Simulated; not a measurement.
# LaW6: one candidate of a structure search

Aim: relax a trial structure of LaW6 and see where it ends.

Method: DFT PBE, scalar-relativistic, plane waves, PAW.

**1. The system as given**

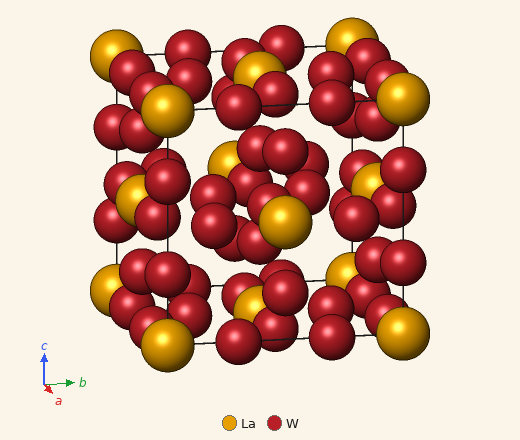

The starting structure, seen slightly off an axis (lanthanum amber, tungsten red). Atoms on the faces are drawn again on the opposite ones. The cell drawn here is the conventional one.

Structure file:

```cif
data_structure
_symmetry_space_group_name_H-M 'Fm-3m'
_symmetry_Int_Tables_number 225
_cell_length_a 8.6343
_cell_length_b 8.6343
_cell_length_c 8.6343
_cell_angle_alpha 90.000
_cell_angle_beta 90.000
_cell_angle_gamma 90.000
_cell_volume 643.69
loop_
_atom_site_label
_atom_site_type_symbol
_atom_site_symmetry_multiplicity
_atom_site_Wyckoff_symbol
_atom_site_fract_x
_atom_site_fract_y
_atom_site_fract_z
_atom_site_occupancy
La1 La 4 a 0.00000 0.00000 0.00000 1
W1 W 24 e 0.30171 0.00000 0.00000 1
```

The cell is invented: random cell by space group and Wyckoff sites (Fm-3m, No. 225). Its size is a rough estimate.

**2. The guess as it stands, on a coarse mesh**

Input file input.yaml:

```yaml
crystal:
  lattice:
    - [0.0, 4.31714112, 4.31714112]
    - [4.31714112, 0.0, 4.31714112]
    - [4.31714112, 4.31714112, 0.0]
  atoms:
    - { symbol: La, position: [0.0, 0.0, 0.0] }
    - { symbol: W, position: [0.69829383, 0.30170617, 0.30170617] }
    - { symbol: W, position: [0.30170617, 0.69829383, 0.69829383] }
    - { symbol: W, position: [0.30170617, 0.69829383, 0.30170617] }
    - { symbol: W, position: [0.69829383, 0.30170617, 0.69829383] }
    - { symbol: W, position: [0.30170617, 0.30170617, 0.69829383] }
    - { symbol: W, position: [0.69829383, 0.69829383, 0.30170617] }
basis:
  ecutwfc: 420
kpoints:
  mp_grid: { grid: [4, 4, 4] }
hamiltonian:
  xc: pbe
scf:
  occupations: { method: gaussian, width: 0.1 }
  lower_state_search: "off"
output:
  forces: true
  stress: true
  eigenvalues: true
```

The run is started by

```
> dft run input.yaml --threads 1 --pin off --max-ram 2560MiB --backend cpu --events-out ev --progress --plain --runs-dir out
```

Output, shortened:

```text
[...]
SCF converged after 7 iterations
Free energy (F): -68539.873341 eV
[...]
E sigma→0 (E₀):  -68539.862975 eV
Entropy (-TS):   -0.020733 eV (-2.962 meV/atom)
Fermi energy:    14.427858 eV
[...]
--- Forces (eV/Å), atoms counted from 1 ---
  atom   1  La    -0.00000000     0.00000000    -0.00000000
  atom   2  W     -7.01885634     0.00000000    -0.00000000
  atom   3  W      7.01885634     0.00000000    -0.00000000
  atom   4  W     -0.00000000    -7.01885634     0.00000000
  atom   5  W     -0.00000000     7.01885634    -0.00000000
  atom   6  W     -0.00000000    -0.00000000    -7.01885634
  atom   7  W     -0.00000000    -0.00000000     7.01885634
[...]
--- Stress (GPa, compression-positive) ---
       26.207700      -0.000000       0.000000
       -0.000000      26.207700      -0.000000
        0.000000       0.000000      26.207700
  P = ⅓ Tr σ = 26.2077 GPa (262.077 kbar)
--- Band table (eV; the first three rows and the last of 8) ---
[...]
```

It took 5.3 s on 1 thread of Intel Xeon at 2.70GHz, shared host; peak memory 0.48 GiB.

Read-out: pressure 26.2 GPa, largest force 7.02 eV/Å, gap on this mesh none (metal). A guess like this is first relaxed loosely on the coarse mesh.

[end of part 1 of 3]
